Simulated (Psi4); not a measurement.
## Energy and gradient calculation of C2H4O2 (charge −1)

System: C2H4O2, charge −1, multiplicity 2.
Method: B3LYP/6-31G*, UKS (Psi4 1.11).

The geometry is that of the parent species in another charge or spin state. The geometry comes from this level: PBE0-D4/def2-TZVP.

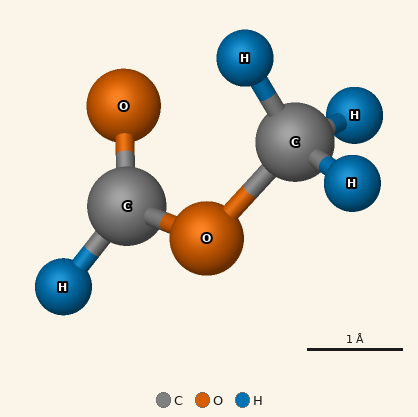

**Figure 1.** The structure as given in the input (ball-and-stick view, seen at an oblique angle). Bond lengths as drawn: C–H 1.09 to 1.10 Å and C–O 1.20 to 1.43 Å.

### Summary

| quantity | value |
| --- | --- |
| outcome | converged |
| total energy | −228.945484 hartree |
| basis functions | 68 |
| largest force | 8.415 eV/Å |
| ⟨S²⟩ | 0.753 |
| hardware | 1 thread of Intel Xeon (Sapphire Rapids), 64 GiB of memory available, shared host |
| wall time | 24 s |
| peak memory | 1.1 GiB |

### Remarks

Also noted for this run: unbound anion.

### Input file (calc.py)
```python
import psi4

psi4.set_memory('1600 MB')
psi4.set_num_threads(1)
psi4.core.set_output_file('c2h4o2.out', False)

with open('c2h4o2.xyz') as f:
    atoms = ''.join(f.readlines()[2:])
m = psi4.geometry('-1 2\n' + atoms + 'symmetry c1\nno_reorient\nno_com')

psi4.set_options({
    'basis': '6-31G*',
    'reference': 'uks',
    'puream': False,
    'e_convergence': 1e-09,
    'd_convergence': 1e-08,
    'scf_type': 'pk',
    'dft_radial_points': 99,
    'dft_spherical_points': 590,
    'maxiter': 200,
})

result, w = psi4.gradient('B3LYP', molecule=m, return_wfn=True)
print('gradient / Eh bohr^-1')
print(result.np.round(6))
print(f'energy = {w.energy():.10f} Eh')
for k, v in sorted(psi4.core.scalar_variables().items()):
    print(f'{k:45s} {v:18.10f}')
```

### File c2h4o2.xyz
```
8
C2H4O2
C      0.012500     1.014000    -0.113700
O      0.065700    -0.091700     0.787600
C      0.016500    -1.291800     0.216700
O     -0.066200    -1.504700    -0.957200
H     -0.916500     0.996100    -0.684900
H      0.062500     1.905400     0.506600
H      0.853900     0.981700    -0.806900
H      0.064000    -2.066100     0.996100
```

Launched with:
```bash
python calc.py
```

### The program's output
```
gradient() will perform analytic gradient computation.

   => Loading Basis Set <=

    Name: 6-31G*
    Role: ORBITAL
    Keyword: BASIS

         ---------------------------------------------------------
                                   SCF
                              UKS Reference
                        1 Threads,   1525 MiB Core
         ---------------------------------------------------------

  ==> Geometry <==

    Molecular point group: c1
    Full point group: C1

    Geometry (in Angstrom), charge = -1, multiplicity = 2:

       Center              X                  Y                   Z               Mass
    ------------   -----------------  -----------------  -----------------  -----------------
         C            0.012500000000     1.014000000000    -0.113700000000    12.000000000000
         O            0.065700000000    -0.091700000000     0.787600000000    15.994914619570
         C            0.016500000000    -1.291800000000     0.216700000000    12.000000000000
         O           -0.066200000000    -1.504700000000    -0.957200000000    15.994914619570
         H           -0.916500000000     0.996100000000    -0.684900000000     1.007825032230
         H            0.062500000000     1.905400000000     0.506600000000     1.007825032230
         H            0.853900000000     0.981700000000    -0.806900000000     1.007825032230
         H            0.064000000000    -2.066100000000     0.996100000000     1.007825032230

  Running in c1 symmetry.

  Rotational constants: A =      0.66066  B =      0.20035  C =      0.15834 [cm^-1]
  Rotational constants: A =  19806.13878  B =   6006.44000  C =   4746.80392 [MHz]
  Nuclear repulsion =  122.958865102773288

  Charge       = -1
  Multiplicity = 2
  Electrons    = 33
  Nalpha       = 17
  Nbeta        = 16

  ==> Algorithm <==

  SCF Algorithm Type is PK.
  DIIS enabled.
  MOM disabled.
  Fractional occupation disabled.
  Guess Type is SAD.
  Energy threshold   = 1.00e-09
  Density threshold  = 1.00e-08
  Integral threshold = 1.00e-12

  ==> Primary Basis <==

  Basis Set: 6-31G*
    Blend: 6-31G*
    Number of shells: 32
    Number of basis functions: 68
    Number of Cartesian functions: 68
    Spherical Harmonics?: false
    Max angular momentum: 2

  ==> DFT Potential <==

   => LibXC <=

    Version 7.1.2

   => Composite Functional: B3LYP <=

    B3LYP Hyb-GGA Exchange-Correlation Functional

    Deriv               =              1
    GGA                 =           TRUE
    Meta                =          FALSE

    Exchange Hybrid     =           TRUE
    MP2 Hybrid          =          FALSE

   => Exchange Functionals <=

    0.0800   Slater exchange
    0.7200         Becke 88

   => Exact (HF) Exchange <=

    0.2000               HF

   => Correlation Functionals <=

    0.1900   Vosko, Wilk & Nusair (VWN5_RPA)
    0.8100   Lee, Yang & Parr

   => LibXC Density Thresholds  <==

    XC_HYB_GGA_XC_B3LYP:  1.00E-15

   => Molecular Quadrature <=

    Radial Scheme          =       TREUTLER
    Pruning Scheme         =           NONE
    Nuclear Scheme         =       TREUTLER

    Blocking Scheme        =         OCTREE
    BS radius alpha        =              1
    Pruning alpha          =              1
    Radial Points          =             99
    Spherical Points       =            590
    Total Points           =         440112
    Total Blocks           =           3164
    Max Points             =            256
    Max Functions          =             68
    Weights Tolerance      =       1.00E-15

  ==> Integral Setup <==

  Using in-core PK algorithm.
   Calculation information:
      Number of atoms:                   8
      Number of AO shells:              32
      Number of primitives:             76
      Number of atomic orbitals:        68
      Number of basis functions:        68

      Integral cutoff                 1.00e-12
      Number of threads:                 1

  Performing in-core PK
  Using 5506062 doubles for integral storage.
  We computed 136820 shell quartets total.
  Whereas there are 139656 unique shell quartets.

  ==> DiskJK: Disk-Based J/K Matrices <==

    J tasked:                  Yes
    K tasked:                  Yes
    wK tasked:                  No
    Memory [MiB]:              356
    Schwarz Cutoff:          1E-12

  Cached 100.0% of DFT collocation blocks in 0.770 [GiB].

  Minimum eigenvalue in the overlap matrix is 5.3395121543E-03.
  Reciprocal condition number of the overlap matrix is 8.1506420279E-04.
    Using symmetric orthogonalization.

  ==> Pre-Iterations <==

  SCF Guess: Superposition of Atomic Densities via on-the-fly atomic UHF (no occupation information).

   -------------------------
    Irrep   Nso     Nmo
   -------------------------
     A         68      68
   -------------------------
    Total      68      68
   -------------------------

  ==> Iterations <==

                        Total Energy        Delta E     RMS |[F,P]|

   @UKS iter SAD:  -228.55606670033853   -2.28556e+02   0.00000e+00
   @UKS iter   1:  -228.59424500872603   -3.81783e-02   1.27883e-02 ADIIS/DIIS
   @UKS iter   2:  -227.75127121547297    8.42974e-01   2.25467e-02 ADIIS/DIIS
   @UKS iter   3:  -228.89387535158340   -1.14260e+00   4.65626e-03 ADIIS/DIIS
   @UKS iter   4:  -228.94008235481982   -4.62070e-02   1.56101e-03 ADIIS/DIIS
   @UKS iter   5:  -228.94456270942976   -4.48035e-03   7.07176e-04 ADIIS/DIIS
   @UKS iter   6:  -228.94533123154699   -7.68522e-04   2.81795e-04 ADIIS/DIIS
   @UKS iter   7:  -228.94547793590255   -1.46704e-04   3.74737e-05 DIIS
   @UKS iter   8:  -228.94548349300754   -5.55710e-06   1.39501e-05 DIIS
   @UKS iter   9:  -228.94548406955829   -5.76551e-07   7.94530e-06 DIIS
   @UKS iter  10:  -228.94548420550174   -1.35943e-07   1.74191e-06 DIIS
   @UKS iter  11:  -228.94548421413336   -8.63162e-09   3.23819e-07 DIIS
   @UKS iter  12:  -228.94548421452899   -3.95630e-10   6.65060e-08 DIIS
   @UKS iter  13:  -228.94548421454815   -1.91562e-11   1.96915e-08 DIIS
   @UKS iter  14:  -228.94548421454905   -9.09495e-13   6.82966e-09 DIIS
  Energy and wave function converged.

  ==> Post-Iterations <==

   Electrons on quadrature grid:
      Nalpha   =   17.0000008413 ; deviation = 8.413e-07
      Nbeta    =   16.0000007994 ; deviation = 7.994e-07
      Ntotal   =   33.0000016407 ; deviation = 1.641e-06

   @Spin Contamination Metric:   3.128727133E-03
   @S^2 Expected:                7.500000000E-01
   @S^2 Observed:                7.531287271E-01
   @S   Expected:                5.000000000E-01
   @S   Observed:                5.000000000E-01

    Orbital Energies [Eh]
    ---------------------

    Alpha Occupied:

       1A    -18.915623     2A    -18.799213     3A    -10.030624
       4A     -9.947563     5A     -0.823782     6A     -0.711800
       7A     -0.502678     8A     -0.338684     9A     -0.267559
      10A     -0.251000    11A     -0.193428    12A     -0.165630
      13A     -0.132431    14A     -0.092158    15A     -0.038647
      16A      0.021112    17A      0.223983

    Alpha Virtual:

      18A      0.294296    19A      0.337253    20A      0.349556
      21A      0.362731    22A      0.397643    23A      0.544976
      24A      0.576277    25A      0.728183    26A      0.739744
      27A      0.795916    28A      0.801216    29A      0.859303
      30A      1.006136    31A      1.017548    32A      1.042753
      33A      1.056836    34A      1.110331    35A      1.126144
      36A      1.139111    37A      1.179058    38A      1.230915
      39A      1.307301    40A      1.348840    41A      1.387069
      42A      1.484626    43A      1.658876    44A      1.718711
      45A      1.718945    46A      1.854869    47A      1.876756
      48A      1.930857    49A      2.087383    50A      2.136200
      51A      2.187818    52A      2.261818    53A      2.288441
      54A      2.336084    55A      2.461860    56A      2.531399
      57A      2.546987    58A      2.662892    59A      2.764630
      60A      2.922354    61A      2.987027    62A      3.163158
      63A      3.239117    64A      3.357928    65A      4.115659
      66A      4.216784    67A      4.435577    68A      4.546504

    Beta Occupied:

       1A    -18.913720     2A    -18.790333     3A    -10.030618
       4A     -9.938090     5A     -0.816321     6A     -0.696111
       7A     -0.499325     8A     -0.326889     9A     -0.264145
      10A     -0.244978    11A     -0.185350    12A     -0.157492
      13A     -0.100684    14A     -0.085613    15A     -0.000839
      16A      0.028189

    Beta Virtual:

      17A      0.295785    18A      0.339953    19A      0.340058
      20A      0.351735    21A      0.381046    22A      0.405788
      23A      0.552662    24A      0.593901    25A      0.729835
      26A      0.745605    27A      0.800264    28A      0.840756
      29A      0.867605    30A      1.011054    31A      1.028828
      32A      1.046721    33A      1.061229    34A      1.121354
      35A      1.131671    36A      1.142881    37A      1.182977
      38A      1.249057    39A      1.330280    40A      1.354498
      41A      1.391480    42A      1.487349    43A      1.668008
      44A      1.722110    45A      1.738357    46A      1.880855
      47A      1.882391    48A      1.934805    49A      2.103711
      50A      2.154499    51A      2.194824    52A      2.263612
      53A      2.294972    54A      2.340480    55A      2.488725
      56A      2.545021    57A      2.553043    58A      2.687283
      59A      2.769781    60A      2.931633    61A      3.019132
      62A      3.166587    63A      3.248081    64A      3.365053
      65A      4.127143    66A      4.222926    67A      4.441514
      68A      4.563974

    Final Occupation by Irrep:
              A
    DOCC [    16 ]
    SOCC [     1 ]
    NA   [    17 ]
    NB   [    16 ]

  @UKS Final Energy:  -228.94548421454905

   => Energetics <=

    Nuclear Repulsion Energy =            122.9588651027732880
    One-Electron Energy =                -564.4523157829703450
    Two-Electron Energy =                 236.7308236511693735
    DFT Exchange-Correlation Energy =     -24.1828571855213887
    Empirical Dispersion Energy =           0.0000000000000000
    VV10 Nonlocal Energy =                  0.0000000000000000
    Total Energy =                       -228.9454842145490545

  UHF NO Occupations:
  HONO-2 :   15  A 1.9994109
  HONO-1 :   16  A 1.9992975
  HONO-0 :   17  A 1.0000000
  LUNO+0 :   18  A 0.0007025
  LUNO+1 :   19  A 0.0005891
  LUNO+2 :   20  A 0.0000893
  LUNO+3 :   21  A 0.0000762

Computation Completed

Properties will be evaluated at   0.000000,   0.000000,   0.000000 [a0]

Properties computed using the SCF density matrix

 Multipole Moments:

 ------------------------------------------------------------------------------------
     Multipole            Electronic (a.u.)      Nuclear  (a.u.)        Total (a.u.)
 ------------------------------------------------------------------------------------

 L = 1.  Multiply by 2.5417464519 to convert [e a0] to [Debye]
 Dipole X            :         -0.4166109            0.4420069            0.0253961
 Dipole Y            :         26.0350656          -23.8500445            2.1850211
 Dipole Z            :          1.8156934           -1.3755316            0.4401617
 Magnitude           :                                                    2.2290591

 ------------------------------------------------------------------------------------

	total time  =         19 seconds =       0.32 minutes

         ------------------------------------------------------------
                                   SCF GRAD
         ------------------------------------------------------------

  ==> Geometry <==

    Molecular point group: c1
    Full point group: C1

    Geometry (in Angstrom), charge = -1, multiplicity = 2:

       Center              X                  Y                   Z               Mass
    ------------   -----------------  -----------------  -----------------  -----------------
         C            0.012500000000     1.014000000000    -0.113700000000    12.000000000000
         O            0.065700000000    -0.091700000000     0.787600000000    15.994914619570
         C            0.016500000000    -1.291800000000     0.216700000000    12.000000000000
         O           -0.066200000000    -1.504700000000    -0.957200000000    15.994914619570
         H           -0.916500000000     0.996100000000    -0.684900000000     1.007825032230
         H            0.062500000000     1.905400000000     0.506600000000     1.007825032230
         H            0.853900000000     0.981700000000    -0.806900000000     1.007825032230
         H            0.064000000000    -2.066100000000     0.996100000000     1.007825032230

  Nuclear repulsion =  122.958865102773288

  ==> Basis Set <==

  Basis Set: 6-31G*
    Blend: 6-31G*
    Number of shells: 32
    Number of basis functions: 68
    Number of Cartesian functions: 68
    Spherical Harmonics?: false
    Max angular momentum: 2

  ==> DirectJKGrad: Integral-Direct SCF Gradients <==

    Gradient:                    1
    J tasked:                  Yes
    K tasked:                  Yes
    wK tasked:                  No
    Integrals threads:           1
    Schwarz Cutoff:          1E-12

  ==> DFT Potential <==

   => LibXC <=

    Version 7.1.2

   => Composite Functional: B3LYP <=

    B3LYP Hyb-GGA Exchange-Correlation Functional

    Deriv               =              1
    GGA                 =           TRUE
    Meta                =          FALSE

    Exchange Hybrid     =           TRUE
    MP2 Hybrid          =          FALSE

   => Exchange Functionals <=

    0.0800   Slater exchange
    0.7200         Becke 88

   => Exact (HF) Exchange <=

    0.2000               HF

   => Correlation Functionals <=

    0.1900   Vosko, Wilk & Nusair (VWN5_RPA)
    0.8100   Lee, Yang & Parr

   => LibXC Density Thresholds  <==

    XC_HYB_GGA_XC_B3LYP:  1.00E-15

   => Molecular Quadrature <=

    Radial Scheme          =       TREUTLER
    Pruning Scheme         =           NONE
    Nuclear Scheme         =       TREUTLER

    Blocking Scheme        =         OCTREE
    BS radius alpha        =              1
    Pruning alpha          =              1
    Radial Points          =             99
    Spherical Points       =            590
    Total Points           =         440112
    Total Blocks           =           3164
    Max Points             =            256
    Max Functions          =             68
    Weights Tolerance      =       1.00E-15

  -Total Gradient:
     Atom            X                  Y                   Z
    ------   -----------------  -----------------  -----------------
       1       -0.001482062927     0.030868862254    -0.025339765634
       2       -0.003417126425    -0.107063756656    -0.036883583676
       3       -0.006801122354     0.061588541587    -0.106144563896
       4        0.011318184302     0.027059320519     0.160997331551
       5        0.007209011692    -0.003504210838     0.008883943148
       6       -0.000261793427    -0.007276169037    -0.002932998275
       7       -0.005995283069    -0.003401919259     0.009815899908
       8       -0.000570027174     0.001724149475    -0.008398894480

	total time  =          3 seconds =       0.05 minutes
```

### Standard output
```
gradient / Eh bohr^-1
[[-0.001482  0.030869 -0.02534 ]
 [-0.003417 -0.107064 -0.036884]
 [-0.006801  0.061589 -0.106145]
 [ 0.011318  0.027059  0.160997]
 [ 0.007209 -0.003504  0.008884]
 [-0.000262 -0.007276 -0.002933]
 [-0.005995 -0.003402  0.009816]
 [-0.00057   0.001724 -0.008399]]
energy = -228.9454842145 Eh
CURRENT ENERGY                                   -228.9454842145
CURRENT REFERENCE ENERGY                         -228.9454842145
DD SOLVATION ENERGY                                 0.0000000000
DFT FUNCTIONAL TOTAL ENERGY                      -228.9454842145
DFT TOTAL ENERGY                                 -228.9454842145
DFT VV10 ENERGY                                     0.0000000000
DFT XC ENERGY                                     -24.1828571855
GRID ELECTRONS ALPHA                               17.0000008413
GRID ELECTRONS BETA                                16.0000007994
GRID ELECTRONS TOTAL                               33.0000016407
NUCLEAR REPULSION ENERGY                          122.9588651028
ONE-ELECTRON ENERGY                              -564.4523157830
PCM POLARIZATION ENERGY                             0.0000000000
PE ENERGY                                           0.0000000000
SCF ITERATION ENERGY                             -228.9454842145
SCF ITERATIONS                                     14.0000000000
SCF TOTAL ENERGY                                 -228.9454842145
TWO-ELECTRON ENERGY                               236.7308236512
XC GRID RADIAL POINTS                              99.0000000000
XC GRID SPHERICAL POINTS                          590.0000000000
XC GRID TOTAL POINTS                           440112.0000000000
```
